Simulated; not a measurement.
**[NH2]− (SMILES [NH2-]) at MP2/ANO-RCC-VDZ (accuracy low)**

Aim: the energy change on altering one bond length of [NH2]− at MP2/ANO-RCC-VDZ (accuracy low), from 2 runs. 

The results are computed with an electronic-structure code.

## (1) The system as given

[NH2]−: 3 atoms, total charge -1, spin state singlet. SMILES: `[NH2-]`. The coordinates come from a PBE0-D4/def2-TZVPD relaxation.

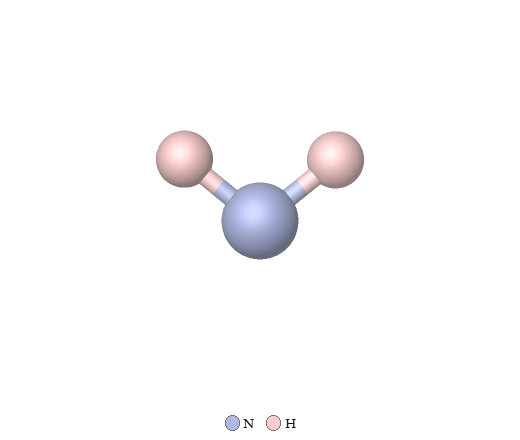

The structure, seen from a chosen angle (nitrogen light blue, hydrogen pink).

## (2) Energy and gradient at MP2/ANO-RCC-VDZ (accuracy low)

run.yaml reads:

```yaml
crystal:
  periodic: [false, false, false]
  atoms:
    - {symbol: N, position_ang: [0.342200, -0.203000, 0.168700]}
    - {symbol: H, position_ang: [0.125500, 0.801200, 0.156000]}
    - {symbol: H, position_ang: [-0.467700, -0.598200, -0.324700]}
basis:
  gaussian:
    orbitals: ANO-RCC-VDZ.json
total_charge: -1
hamiltonian:
  pseudopotentials: {relativity: none}
correlation:
  method: mp2
  electrons: all
accuracy: low
output: {forces: true, orbitals: {seedname: orbitals}}
```

The basis set ANO-RCC-VDZ is read from a file made from the Basis Set Exchange's data (not shown).

Launch:

```bash
$ dft run run.yaml --threads 1 --pin off --max-ram 2610MiB --events-out events.jsonl --progress --plain --runs-dir runs
```

The program printed:

```text
Warning: RAYON_NUM_THREADS=1 ignored (pool sized by the plan → 1); use --threads N
Functional definition: HF
  name "HF"
  exchange = exact_x
  correlation = 0
192 factors; integrals over basis functions are off by at most 7.0e-4 eV
mean field evaluation 1: about -1509.1350 eV, gradient 1.1e1 eV
mean field evaluation 2: about -1509.1379 eV, gradient 1.1e1 eV
mean field evaluation 4: about -1509.6275 eV, gradient 9.2e-1 eV
mean field evaluation 8: about -1509.6326 eV, gradient 2.8e-2 eV
mean field -1509.63257363 eV, -55.4779738151 hartree, gradient 2.6e-6 eV, S^2 0.000000; 0 other end points of the search recorded, 0 dependent functions left out
reference -1509.63257363 eV, -55.4779738151 hartree; 5, 5 occupied and 8, 8 virtual orbitals, 192 factors
second order -3.20535380 eV of doubles, -0.00000000 eV of singles
the calculation of the forces begins
WARN: the results are in doubt because the basis set is contracted for relativity, which is off
Total energy: -1512.83792743 eV, -55.5957683947 hartree
Atom 0 at     0.342200    -0.203000     0.168700 Å, force     1.213645    -0.720415     0.598262 eV/Å
Atom 1 at     0.125500     0.801200     0.156000 Å, force    -0.190189     1.343470     0.038531 eV/Å
Atom 2 at    -0.467700    -0.598200    -0.324700 Å, force    -1.023456    -0.623055    -0.636793 eV/Å
Dipole moment:    -0.361486     0.214452    -0.178207 e Å
In doubt: the basis set is contracted for relativity, which is off
```

It took 0.3 s on 1 thread of Arm Neoverse V2, shared host.

## (3) The distorted shape

run.yaml, as its differences from that of step 2:

```diff
@@ -3,5 +3,5 @@
   atoms:
-    - {symbol: N, position_ang: [0.342200, -0.203000, 0.168700]}
+    - {symbol: N, position_ang: [0.363863, -0.303388, 0.169970]}
     - {symbol: H, position_ang: [0.125500, 0.801200, 0.156000]}
-    - {symbol: H, position_ang: [-0.467700, -0.598200, -0.324700]}
+    - {symbol: H, position_ang: [-0.446037, -0.698588, -0.323430]}
 basis:
```

The basis set ANO-RCC-VDZ is read from a file made from the Basis Set Exchange's data (not shown).

Launch:

```bash
$ dft run run.yaml --threads 1 --pin off --max-ram 2610MiB --events-out events.jsonl --progress --plain --runs-dir runs
```

The program printed:

```text
Warning: RAYON_NUM_THREADS=1 ignored (pool sized by the plan → 1); use --threads N
[... 4 set-up lines as earlier in the session ...]
193 factors; integrals over basis functions are off by at most 6.7e-4 eV
mean field evaluation 1: about -1509.0536 eV, gradient 1.0e1 eV
mean field evaluation 2: about -1509.0571 eV, gradient 1.0e1 eV
mean field evaluation 4: about -1509.5354 eV, gradient 5.9e-1 eV
mean field evaluation 8: about -1509.5394 eV, gradient 3.2e-2 eV
mean field evaluation 16: about -1502.5314 eV, gradient 6.3e-2 eV
mean field evaluation 32: about -1504.2296 eV, gradient 1.1e1 eV
mean field -1509.53937369 eV, -55.4745487807 hartree, gradient 5.7e-7 eV, S^2 0.000000; 3 other end points of the search recorded, 0 dependent functions left out
reference -1509.53937369 eV, -55.4745487807 hartree; 5, 5 occupied and 8, 8 virtual orbitals, 193 factors
second order -3.27241665 eV of doubles, -0.00000000 eV of singles
the calculation of the forces begins
WARN: the results are in doubt because the basis set is contracted for relativity, which is off
Total energy: -1512.81179034 eV, -55.5948078745 hartree
Atom 0 at     0.363863    -0.303388     0.169970 Å, force     0.966706     1.965997     0.749559 eV/Å
Atom 1 at     0.125500     0.801200     0.156000 Å, force     0.227896    -1.519455    -0.036454 eV/Å
Atom 2 at    -0.446037    -0.698588    -0.323430 Å, force    -1.194603    -0.446542    -0.713105 eV/Å
Dipole moment:    -0.336732     0.134410    -0.173029 e Å
In doubt: the basis set is contracted for relativity, which is off
```

It took 0.3 s on 1 thread of Arm Neoverse V2, shared host.

## (4) Summary of results

At MP2/ANO-RCC-VDZ (accuracy low):

| quantity | value |
| --- | --- |
| first shape: total energy | -55.59577 Eh |
| first shape: HOMO energy (Hartree–Fock orbitals) | -0.36 eV |
| first shape: LUMO energy (Hartree–Fock orbitals) | 8.38 eV |
| first shape: HOMO–LUMO gap (to an unbound level, set by the basis) | 8.73 eV |
| first shape: correlation energy | -117.8 mEh |
| first shape: largest force on an atom | 1.533 eV/Å |
| distorted shape: total energy | -55.59481 Eh |
| distorted shape: HOMO energy (Hartree–Fock orbitals) | -0.57 eV |
| distorted shape: LUMO energy (Hartree–Fock orbitals) | 8.37 eV |
| distorted shape: HOMO–LUMO gap (to an unbound level, set by the basis) | 8.94 eV |
| distorted shape: correlation energy | -120.3 mEh |
| distorted shape: largest force on an atom | 2.315 eV/Å |
| energy change with the N1–H2 bond stretched from 1.027 to 1.130 Å | 0.026 eV |

In words: With the N1–H2 bond stretched from 1.027 to 1.130 Å the energy rises by 0.03 eV (2.5 kJ/mol). The first shape isn't relaxed at this level, so the change isn't measured from a minimum. The largest force (first shape) is 1.53 eV/Å: the shape isn't a stationary point for this species at this level. The accuracy setting (first shape) is loose, so the last digits carry no meaning. The basis (first shape) was made for a relativistic Hamiltonian, but the run is non-relativistic. The accuracy setting (distorted shape) is loose, so the last digits carry no meaning. The basis (distorted shape) was made for a relativistic Hamiltonian, but the run is non-relativistic.
